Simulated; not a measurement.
## Th16H2N: geometry relaxation (part 1 of 3)

System: Th16H2N (slab, 19 atoms in the cell).
Method: DFT PBEsol, scalar-relativistic, plane waves, PAW, no spin polarisation.

The input holds or restrains some coordinates. It belongs to a series of runs on one base structure; here: end point A relaxed. Figures and captions count atoms from 1; the log counts them from 0 in places.

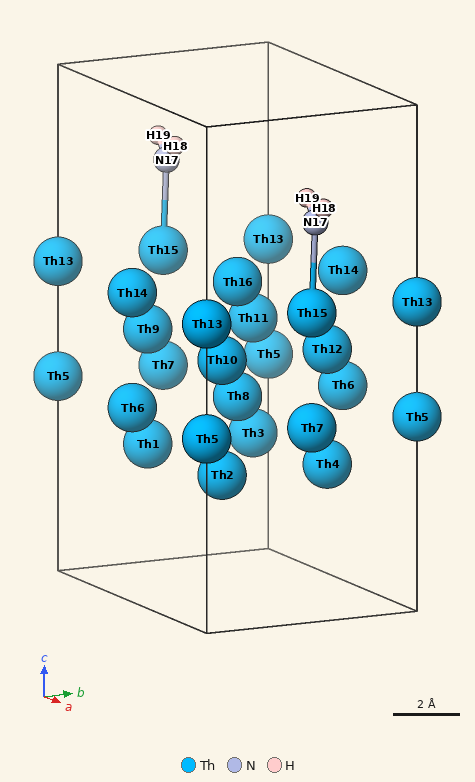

The structure as given in the input (ball-and-stick view of the cell of the calculation, with the vacuum cut short, seen slightly off an axis; atoms are numbered from 1 in the order of the input). An atom can appear more than once, as a periodic image.

### The input
```yaml
crystal:
  lattice:
    - [10.16, 0.0, 0.0]
    - [0.0, 7.184205, 0.0]
    - [0.0, 0.0, 16.388154]
  atoms:
    - { symbol: Th, position: [0.25, 0.25, 0.0610197] }
    - { symbol: Th, position: [0.75, 0.25, 0.0610197] }
    - { symbol: Th, position: [0.25, 0.75, 0.0610197] }
    - { symbol: Th, position: [0.75, 0.75, 0.0610197] }
    - { symbol: Th, position: [0.0, 0.0, 0.1706142] }
    - { symbol: Th, position: [0.5, 0.0, 0.1706142] }
    - { symbol: Th, position: [0.0, 0.5, 0.1706142] }
    - { symbol: Th, position: [0.5, 0.5, 0.1706142] }
    - { symbol: Th, position: [0.25, 0.25, 0.2802087] }
    - { symbol: Th, position: [0.75, 0.25, 0.2802087] }
    - { symbol: Th, position: [0.25, 0.75, 0.2802087] }
    - { symbol: Th, position: [0.75, 0.75, 0.2802087] }
    - { symbol: Th, position: [0.0, 0.0, 0.3898031] }
    - { symbol: Th, position: [0.5, 0.0, 0.3898031] }
    - { symbol: Th, position: [0.0, 0.5, 0.3898031] }
    - { symbol: Th, position: [0.5, 0.5, 0.3898031] }
    - { symbol: "N", position: [0.0082847, 0.510121, 0.563099] }
    - { symbol: H, position: [0.0862434, 0.4944719, 0.5997109] }
    - { symbol: H, position: [-0.069674, 0.5257701, 0.5997109] }
basis:
  ecutwfc: 420.0
kpoints:
  mp_grid: { grid: [2, 3, 1] }
hamiltonian:
  xc: pbesol
scf:
  occupations: { method: gaussian, width: 0.05 }
  lower_state_search: "off"
relax:
  f_tol: 0.03
  max_steps: 60
  adjacent_minimum: "off"
  constraints: [{ sites: [0, 1, 2, 3] }]
```

Launch command:
```bash
dft run input.yaml --threads 4 --pin off --max-ram 10240MiB --backend cpu --events-out ev --progress --plain --runs-dir out
```

### What the program printed
```
Engine: dft, x86_64-unknown-linux-gnu
Pseudopotentials: kind: paw
Pseudopotential: Th, paw, valence charge 12, recommended cutoff 420 eV (normal), Th.paw
Pseudopotential: N, paw, valence charge 5, recommended cutoff 420 eV (normal), N.paw
Pseudopotential: H, paw, valence charge 1, recommended cutoff 420 eV (normal), H.paw
Functional definition: PBEsol
  exchange = pbesol_x
  correlation = pbesol_c
Crystal: 19 atoms, lattice volume = 1196.196 Å³
Basis set: ecut = 420 eV, 23331 PW (Γ), exchange–correlation on 144×100×240 points (8 copies of the dense FFT grid, shifted against one another)
Bands: 120, of which v1, the nominal top of the filled ones, is band 100 counted from 1 (99 counted from 0)
Symmetry: 1 space group operations
Space group: P1 (ITA 1), of the structure as read, at distance tolerance 1.1e-4 Å
k-points: 4 of 6 (time reversal used)
Non-local potential: Th, projectors of the file, l = 0: 3, l = 1: 2, l = 2: 2, l = 3: 3
Non-local potential: N, projectors of the file, l = 0: 2, l = 1: 2, l = 2: 1
Non-local potential: H, projectors of the file, l = 0: 2, l = 1: 1
PAW form: soft (Blöchl's): semilocal exchange-correlation on the pseudo side does not see the compensation charge
PAW frozen core: Th, regenerated for the run's functional, and the local potential with it (the file was generated under x = pbe(κ = 0.804, μ = 0.2195149727645171), c = pbe(β = 0.06672455060314922))
PAW frozen core: N, regenerated for the run's functional, and the local potential with it (the file was generated under x = pbe(κ = 0.804, μ = 0.2195149727645171), c = pbe(β = 0.06672455060314922))
PAW one-centre angular grid: Th, 590 points (default); XC on 64 Gauss nodes
PAW one-centre angular grid: N, 110 points (default); XC on 64 Gauss nodes
PAW one-centre angular grid: H, 110 points (default); XC on 64 Gauss nodes
Initial density: superposition of atomic densities (neutral atoms: chi_scale 0, normalization atom), corrected by the library's trained network
Initial wavefunctions: pseudopotential atomic-orbital guess
Functional: x = pbesol(κ = 0.804, μ = 0.12345679012345678), c = pbesol(β = 0.046)
SCF iter   1: F=—  HF=-209294.768345 eV  |F-HF|=—  |Δ(HF+E_count)|=         —  Δρ=5.26e-3  dr2=3.33e0  ethr=1.77e-3  ⟨swp⟩=11.2  Hψ=2777  notcnv=0
preconditioner: auto → LDOS  [metal: Δε(μ)=0.030 eV  Ē_g=2.092 eV  σ=0.050 eV  W_gap=0.32  n_scr=172 (ndim 8)  ℏωp=8.9 eV  f_vac=0.389  D(μ)=36.69/eV (n_scr^D=266)  β→1.0]
SCF iter   2: F=—  HF=-209294.636449 eV  |F-HF|=—  |Δ(HF+E_count)|=   1.32e-1  Δρ=2.11e-3  dr2=7.49e-2  ethr=1.67e-3  ⟨swp⟩=3.2  Hψ=687  notcnv=0  defer=33
SCF iter   3: F=—  HF=-209294.643029 eV  |F-HF|=—  |Δ(HF+E_count)|=   6.58e-3  Δρ=9.03e-4  dr2=2.28e-2  ethr=3.76e-5  ⟨swp⟩=3.0  Hψ=910  notcnv=0  defer=33
SCF iter   4: F=—  HF=-209294.640985 eV  |F-HF|=—  |Δ(HF+E_count)|=   2.04e-3  Δρ=2.70e-4  dr2=1.16e-3  ethr=1.14e-5  ⟨swp⟩=2.0  Hψ=715  notcnv=0  defer=33
SCF iter   5: F=—  HF=-209294.641228 eV  |F-HF|=—  |Δ(HF+E_count)|=   2.43e-4  Δρ=1.08e-4  dr2=3.47e-4  ethr=5.84e-7  ⟨swp⟩=3.0  Hψ=797  notcnv=0  defer=33
SCF iter   6: F=—  HF=-209294.641287 eV  |F-HF|=—  |Δ(HF+E_count)|=   5.92e-5  Δρ=5.11e-5  dr2=1.05e-4  ethr=1.74e-7  ⟨swp⟩=2.0  Hψ=728  notcnv=0  defer=33
SCF iter   7: F=-209294.641277 eV  HF=-209294.641286 eV  |F-HF|=8.60e-6  |Δ(HF+E_count)|=   1.67e-6  Δρ=1.89e-5  dr2=1.56e-5  ethr=1.13e-8  ⟨swp⟩=4.5  Hψ=2047  notcnv=0
SCF 1 converged in 7 iterations: F = -209294.641277 eV  dr2 = 1.56e-5
  greatest PAW one-centre occupation: 0.981 electrons in one spin orbital (limit 2), on the Th atom at site 15 (counted from 0), in its partial waves of l = 0
relax step   1: F+E_penalty+E_count = -209294.64127690 eV  Δ(F+E_penalty+E_count) = +0.000e0 eV  max|allowed force component| = 3.468e0 eV/Å  Δτ_max = 0.0000 Å  (7 SCF iters, dr2 threshold 2.25e-5 eV, accepted)
Initial density: handed on by an earlier stage of this run
Initial wavefunctions: those handed on with the density
iter 1 solved again at ethr=5.30e-4 eV; its pass at ethr=3.10e-3 eV (dr2=1.06e0 eV) is discarded
SCF iter   1: F=—  HF=-209295.717337 eV  |F-HF|=—  |Δ(HF+E_count)|=         —  Δρ=5.95e-3  dr2=1.06e0  ethr=5.30e-4  ⟨swp⟩=1.8  Hψ=1886  notcnv=0  defer=33
preconditioner: auto → LDOS  [metal: Δε(μ)=0.027 eV  Ē_g=2.088 eV  σ=0.050 eV  W_gap=0.28  n_scr=172 (ndim 8)  ℏωp=8.9 eV  f_vac=0.395  D(μ)=37.82/eV (n_scr^D=270)  β→1.0]
SCF iter   2: F=—  HF=-209295.593509 eV  |F-HF|=—  |Δ(HF+E_count)|=   1.24e-1  Δρ=2.77e-3  dr2=2.13e-1  ethr=5.30e-4  ⟨swp⟩=3.2  Hψ=878  notcnv=0  defer=33
SCF iter   3: F=—  HF=-209295.549617 eV  |F-HF|=—  |Δ(HF+E_count)|=   4.39e-2  Δρ=8.35e-4  dr2=3.31e-2  ethr=1.07e-4  ⟨swp⟩=3.0  Hψ=1033  notcnv=0  defer=33
SCF iter   4: F=—  HF=-209295.545966 eV  |F-HF|=—  |Δ(HF+E_count)|=   3.65e-3  Δρ=3.00e-4  dr2=3.81e-3  ethr=1.67e-5  ⟨swp⟩=2.0  Hψ=709  notcnv=0  defer=33
SCF iter   5: F=—  HF=-209295.545778 eV  |F-HF|=—  |Δ(HF+E_count)|=   1.87e-4  Δρ=1.30e-4  dr2=6.72e-4  ethr=1.91e-6  ⟨swp⟩=2.0  Hψ=697  notcnv=0  defer=33
SCF iter   6: F=—  HF=-209295.545753 eV  |F-HF|=—  |Δ(HF+E_count)|=   2.51e-5  Δρ=5.98e-5  dr2=1.66e-4  ethr=3.38e-7  ⟨swp⟩=2.0  Hψ=743  notcnv=0  defer=33
SCF iter   7: F=-209295.545735 eV  HF=-209295.545747 eV  |F-HF|=1.22e-5  |Δ(HF+E_count)|=   5.77e-6  Δρ=2.00e-5  dr2=1.66e-5  ethr=5.03e-8  ⟨swp⟩=4.0  Hψ=1770  notcnv=0
SCF 2 converged in 7 iterations: F = -209295.545735 eV  dr2 = 1.66e-5
  greatest PAW one-centre occupation: 0.981 electrons in one spin orbital (limit 2), on the Th atom at site 12 (counted from 0), in its partial waves of l = 0
relax step   2: F+E_penalty+E_count = -209295.54573508 eV  Δ(F+E_penalty+E_count) = -9.045e-1 eV  max|allowed force component| = 1.917e0 eV/Å  Δτ_max = 0.1904 Å  (7 SCF iters, dr2 threshold 1.00e-4 eV, accepted)
iter 1 solved again at ethr=8.01e-4 eV; its pass at ethr=3.10e-3 eV (dr2=1.59e0 eV) is discarded
SCF iter   1: F=—  HF=-209296.232284 eV  |F-HF|=—  |Δ(HF+E_count)|=         —  Δρ=8.09e-3  dr2=1.58e0  ethr=8.01e-4  ⟨swp⟩=1.2  Hψ=2105  notcnv=0  defer=26
preconditioner: auto → LDOS  [metal: Δε(μ)=0.027 eV  Ē_g=2.200 eV  σ=0.050 eV  W_gap=0.28  n_scr=172 (ndim 8)  ℏωp=8.9 eV  f_vac=0.398  D(μ)=29.14/eV (n_scr^D=188)  β→1.0]
SCF iter   2: F=—  HF=-209296.075420 eV  |F-HF|=—  |Δ(HF+E_count)|=   1.57e-1  Δρ=4.81e-3  dr2=5.37e-1  ethr=7.94e-4  ⟨swp⟩=4.0  Hψ=1032  notcnv=0  defer=26
SCF iter   3: F=—  HF=-209295.917700 eV  |F-HF|=—  |Δ(HF+E_count)|=   1.58e-1  Δρ=9.01e-4  dr2=1.68e-2  ethr=2.70e-4  ⟨swp⟩=3.5  Hψ=1090  notcnv=0  defer=33
SCF iter   4: F=—  HF=-209295.915674 eV  |F-HF|=—  |Δ(HF+E_count)|=   2.03e-3  Δρ=2.62e-4  dr2=1.89e-3  ethr=8.43e-6  ⟨swp⟩=3.0  Hψ=845  notcnv=0  defer=33
SCF iter   5: F=—  HF=-209295.915661 eV  |F-HF|=—  |Δ(HF+E_count)|=   1.28e-5  Δρ=9.52e-5  dr2=2.66e-4  ethr=9.47e-7  ⟨swp⟩=2.2  Hψ=784  notcnv=0  defer=33
SCF iter   6: F=-209295.915653 eV  HF=-209295.915683 eV  |F-HF|=3.01e-5  |Δ(HF+E_count)|=   2.16e-5  Δρ=3.88e-5  dr2=5.00e-5  ethr=5.03e-8  ⟨swp⟩=4.2  Hψ=2120  notcnv=0
[...]
relax step   3: F+E_penalty+E_count = -209295.91565295 eV  Δ(F+E_penalty+E_count) = -3.699e-1 eV  max|allowed force component| = 2.142e0 eV/Å  Δτ_max = 0.1951 Å  (6 SCF iters, dr2 threshold 1.00e-4 eV, accepted)
preconditioner: auto → LDOS  [metal: Δε(μ)=0.012 eV  Ē_g=2.247 eV  σ=0.050 eV  W_gap=0.14  n_scr=172 (ndim 8)  ℏωp=8.9 eV  f_vac=0.406  D(μ)=34.08/eV (n_scr^D=240)  β→1.0]
relax step   4: F+E_penalty+E_count = -209296.33260900 eV  Δ(F+E_penalty+E_count) = -4.170e-1 eV  max|allowed force component| = 3.364e-1 eV/Å  Δτ_max = 0.1939 Å  (7 SCF iters, dr2 threshold 1.00e-4 eV, accepted)
preconditioner: auto → LDOS  [metal: Δε(μ)=0.019 eV  Ē_g=2.260 eV  σ=0.050 eV  W_gap=0.20  n_scr=172 (ndim 8)  ℏωp=8.9 eV  f_vac=0.413  D(μ)=34.82/eV (n_scr^D=252)  β→1.0]
relax step   5: F+E_penalty+E_count = -209296.54557037 eV  Δ(F+E_penalty+E_count) = -2.130e-1 eV  max|allowed force component| = 2.118e-1 eV/Å  Δτ_max = 0.1950 Å  (8 SCF iters, dr2 threshold 7.07e-6 eV, accepted)
preconditioner: auto → LDOS  [metal: Δε(μ)=0.012 eV  Ē_g=2.269 eV  σ=0.050 eV  W_gap=0.13  n_scr=172 (ndim 8)  ℏωp=8.9 eV  f_vac=0.418  D(μ)=41.39/eV (n_scr^D=304)  β→1.0]
relax step   6: F+E_penalty+E_count = -209296.65035388 eV  Δ(F+E_penalty+E_count) = -1.048e-1 eV  max|allowed force component| = 1.388e-1 eV/Å  Δτ_max = 0.1936 Å  (9 SCF iters, dr2 threshold 2.80e-6 eV, accepted)
preconditioner: auto → LDOS  [metal: Δε(μ)=0.026 eV  Ē_g=2.279 eV  σ=0.050 eV  W_gap=0.29  n_scr=172 (ndim 8)  ℏωp=8.9 eV  f_vac=0.421  D(μ)=35.55/eV (n_scr^D=254)  β→1.0]
relax step   7: F+E_penalty+E_count = -209296.68746634 eV  Δ(F+E_penalty+E_count) = -3.711e-2 eV  max|allowed force component| = 2.964e-1 eV/Å  Δτ_max = 0.2000 Å  (9 SCF iters, dr2 threshold 7.63e-6 eV, accepted)
preconditioner: auto → LDOS  [metal: Δε(μ)=0.012 eV  Ē_g=2.286 eV  σ=0.050 eV  W_gap=0.13  n_scr=172 (ndim 8)  ℏωp=8.9 eV  f_vac=0.420  D(μ)=36.89/eV (n_scr^D=266)  β→1.0]
relax step   8: F+E_penalty+E_count = -209296.70379057 eV  Δ(F+E_penalty+E_count) = -1.632e-2 eV  max|allowed force component| = 7.157e-2 eV/Å  Δτ_max = 0.2000 Å  (6 SCF iters, dr2 threshold 3.77e-5 eV, accepted)
preconditioner: auto → LDOS  [metal: Δε(μ)=0.022 eV  Ē_g=2.290 eV  σ=0.050 eV  W_gap=0.25  n_scr=172 (ndim 8)  ℏωp=8.9 eV  f_vac=0.420  D(μ)=37.61/eV (n_scr^D=270)  β→1.0]
relax step   9: F+E_penalty+E_count = -209296.71130202 eV  Δ(F+E_penalty+E_count) = -7.511e-3 eV  max|allowed force component| = 5.427e-2 eV/Å  Δτ_max = 0.2000 Å  (9 SCF iters, accepted)
preconditioner: auto → LDOS  [metal: Δε(μ)=0.012 eV  Ē_g=2.293 eV  σ=0.050 eV  W_gap=0.13  n_scr=172 (ndim 8)  ℏωp=8.9 eV  f_vac=0.420  D(μ)=38.26/eV (n_scr^D=270)  β→1.0]
relax step  10: F+E_penalty+E_count = -209296.72743691 eV  Δ(F+E_penalty+E_count) = -1.613e-2 eV  max|allowed force component| = 2.385e-1 eV/Å  Δτ_max = 0.1979 Å  (9 SCF iters, accepted)
preconditioner: auto → LDOS  [metal: Δε(μ)=0.014 eV  Ē_g=2.290 eV  σ=0.050 eV  W_gap=0.16  n_scr=172 (ndim 8)  ℏωp=8.9 eV  f_vac=0.421  D(μ)=38.18/eV (n_scr^D=270)  β→1.0]
relax step  11: F+E_penalty+E_count = -209296.75645831 eV  Δ(F+E_penalty+E_count) = -2.902e-2 eV  max|allowed force component| = 2.505e-1 eV/Å  Δτ_max = 0.1969 Å  (6 SCF iters, dr2 threshold 3.27e-5 eV, accepted)
preconditioner: auto → LDOS  [metal: Δε(μ)=0.013 eV  Ē_g=2.298 eV  σ=0.050 eV  W_gap=0.14  n_scr=172 (ndim 8)  ℏωp=8.9 eV  f_vac=0.421  D(μ)=38.58/eV (n_scr^D=282)  β→1.0]
relax step  12: F+E_penalty+E_count = -209296.80756778 eV  Δ(F+E_penalty+E_count) = -5.111e-2 eV  max|allowed force component| = 2.458e-1 eV/Å  Δτ_max = 0.2000 Å  (5 SCF iters, dr2 threshold 6.28e-5 eV, accepted)
preconditioner: auto → LDOS  [metal: Δε(μ)=0.005 eV  Ē_g=2.309 eV  σ=0.050 eV  W_gap=0.05  n_scr=172 (ndim 8)  ℏωp=8.9 eV  f_vac=0.421  D(μ)=40.36/eV (n_scr^D=302)  β→1.0]
relax step  13: F+E_penalty+E_count = -209296.87882735 eV  Δ(F+E_penalty+E_count) = -7.126e-2 eV  max|allowed force component| = 6.683e-1 eV/Å  Δτ_max = 0.1902 Å  (6 SCF iters, dr2 threshold 5.81e-5 eV, accepted)
preconditioner: auto → LDOS  [metal: Δε(μ)=0.006 eV  Ē_g=2.312 eV  σ=0.050 eV  W_gap=0.07  n_scr=172 (ndim 8)  ℏωp=8.9 eV  f_vac=0.422  D(μ)=40.11/eV (n_scr^D=302)  β→1.0]
  greatest PAW one-centre occupation: 0.981 electrons in one spin orbital (limit 2), on the Th atom at site 1 (counted from 0), in its partial waves of l = 0
relax step  14: F+E_penalty+E_count = -209296.98618487 eV  Δ(F+E_penalty+E_count) = -1.074e-1 eV  max|allowed force component| = 3.981e-1 eV/Å  Δτ_max = 0.2000 Å  (5 SCF iters, dr2 threshold 1.00e-4 eV, accepted)
preconditioner: auto → LDOS  [metal: Δε(μ)=0.008 eV  Ē_g=2.312 eV  σ=0.050 eV  W_gap=0.09  n_scr=172 (ndim 8)  ℏωp=8.9 eV  f_vac=0.422  D(μ)=40.35/eV (n_scr^D=302)  β→1.0]
relax step  15: F+E_penalty+E_count = -209297.10111833 eV  Δ(F+E_penalty+E_count) = -1.149e-1 eV  max|allowed force component| = 1.315e0 eV/Å  Δτ_max = 0.1945 Å  (7 SCF iters, dr2 threshold 5.62e-5 eV, accepted)
preconditioner: auto → LDOS  [metal: Δε(μ)=0.030 eV  Ē_g=2.336 eV  σ=0.050 eV  W_gap=0.31  n_scr=172 (ndim 8)  ℏωp=8.9 eV  f_vac=0.422  D(μ)=40.19/eV (n_scr^D=302)  β→1.0]
relax step  16: F+E_penalty+E_count = -209297.23087015 eV  Δ(F+E_penalty+E_count) = -1.298e-1 eV  max|allowed force component| = 2.946e-1 eV/Å  Δτ_max = 0.1947 Å  (6 SCF iters, dr2 threshold 1.00e-4 eV, accepted)
preconditioner: auto → LDOS  [metal: Δε(μ)=0.008 eV  Ē_g=2.343 eV  σ=0.050 eV  W_gap=0.09  n_scr=172 (ndim 8)  ℏωp=8.9 eV  f_vac=0.423  D(μ)=41.38/eV (n_scr^D=304)  β→1.0]
relax step  17: F+E_penalty+E_count = -209297.27855336 eV  Δ(F+E_penalty+E_count) = -4.768e-2 eV  max|allowed force component| = 2.556e-1 eV/Å  Δτ_max = 0.2000 Å  (8 SCF iters, dr2 threshold 5.42e-6 eV, accepted)
preconditioner: auto → LDOS  [metal: Δε(μ)=0.015 eV  Ē_g=2.341 eV  σ=0.050 eV  W_gap=0.16  n_scr=172 (ndim 8)  ℏωp=8.9 eV  f_vac=0.423  D(μ)=39.33/eV (n_scr^D=290)  β→1.0]
relax step  18: F+E_penalty+E_count = -209297.28230885 eV  Δ(F+E_penalty+E_count) = -3.755e-3 eV  max|allowed force component| = 1.862e-1 eV/Å  Δτ_max = 0.1941 Å  (7 SCF iters, dr2 threshold 4.08e-6 eV, accepted)
preconditioner: auto → LDOS  [metal: Δε(μ)=0.017 eV  Ē_g=2.349 eV  σ=0.050 eV  W_gap=0.19  n_scr=172 (ndim 8)  ℏωp=8.9 eV  f_vac=0.423  D(μ)=39.61/eV (n_scr^D=298)  β→1.0]
relax step  19: F+E_penalty+E_count = -209297.29292716 eV  Δ(F+E_penalty+E_count) = -1.062e-2 eV  max|allowed force component| = 5.007e-2 eV/Å  Δτ_max = 0.0557 Å  (6 SCF iters, dr2 threshold 1.84e-5 eV, accepted)
preconditioner: auto → LDOS  [metal: Δε(μ)=0.009 eV  Ē_g=2.350 eV  σ=0.050 eV  W_gap=0.10  n_scr=172 (ndim 8)  ℏωp=8.9 eV  f_vac=0.423  D(μ)=40.14/eV (n_scr^D=302)  β→1.0]
relax step  20: F+E_penalty+E_count = -209297.29382427 eV  Δ(F+E_penalty+E_count) = -8.971e-4 eV  max|allowed force component| = 1.225e-2 eV/Å  Δτ_max = 0.0167 Å  (8 SCF iters, accepted)
```

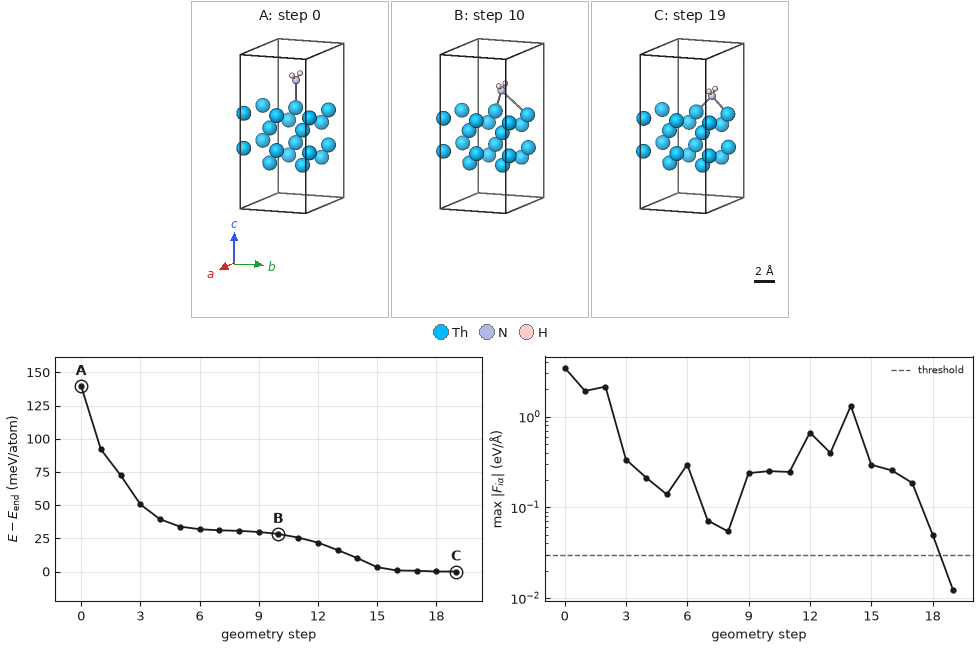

Frames of the restrained relaxation (ball-and-stick view of the cell of the calculation, with the vacuum cut short (origin shifted), seen slightly off an axis) above the curves, on which the letters mark them (the first geometry is step 0 here and step 1 in the log).

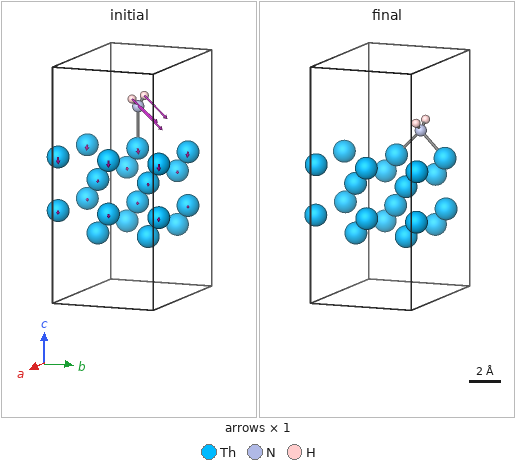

Before (left) and after (right) the restrained relaxation, at one scale (ball-and-stick view of the cell of the calculation, with the vacuum cut short (origin shifted), seen slightly off an axis). The pink arrows give the displacements, at true length. The energy falls by 140 meV per atom in 19 geometry steps. Largest force component left free by the constraints: 3.5 eV/Å at the start, 0.012 eV/Å at the end. H18 moves most: 2.38 Å. Largest moves by element: H 2.38 Å, N 2.30 Å, Th 0.52 Å. The cell stays as it was. Among the contacts that change: Th13–N17 4.523 → 2.463 Å, Th15–N17 2.842 → 2.462 Å, N17–H18 1.000 → 1.031 Å. New near contacts form: Th13–N17 (4.52 → 2.46 Å). Among the angles that change: Th15–N17–H18 128.3° → 114.9°, Th15–N17–H19 125.4° → 114.9°. (Atoms are counted from 1 in the order of the input.)

```
NSCF: frozen V_eff on 4 k-points
the band table was solved once a step of the walk had ended and its energy, with any forces and stress, was formed, with the checks that follow a solve (3604 applications of the Hamiltonian). They found nothing against the state; the energy, forces and stress were not computed again (output.eigenvalues in the input reference)
Free energy (F): -209297.293824 eV
Harris-Foulkes:  -209297.293824 eV  (|F-HF|=2.14e-8)
Internal energy: -209297.243801 eV  (E = F + TS)
E sigma→0 (E₀):  -209297.268812 eV
Entropy (-TS):   -0.050024 eV (-2.633 meV/atom)
Fermi energy:    5.109284 eV
--- Per-component energies (eV) ---
  E_band       = -2081.043810
  E_kinetic    = 3741.549079
  E_local      = -49414.871830  (includes V_loc(G=0)·N_el)
  E_nonlocal   = 2611.387083
[...]
  E_hartree    = 22341.225765
  E_xc         = -6231.242562
  E_vxc        = -2918.766536  (∫ρ·V_xc dr)
  E_paw        = -190109.012165  (= ΣΔE_a)
  E_vpaw       = -782.785410  (= ΣTr[D̂ρ^β])
  E_aug_tail   = -0.002430  (compensation charges beyond the density's cutoff)
  E_ewald      = 7761.497901
  E_core_change = 2.225357  (= ΣΔE_core)
  E_smearing   = -0.050024  (= −TS)
  E_closure    = 0.000000  (closes the sum)
  Σ components = -209297.293824   (vs F -209297.293824, Δ=0.00e0)
```

Time and hardware: the PBEsol relaxation behind this (19 atoms in its input) needed 3 min of wall time on 4 threads of Intel Xeon 6975P-C (Granite Rapids), with a peak memory of 2.8 GiB. The host was shared with other jobs. The program was a development build.
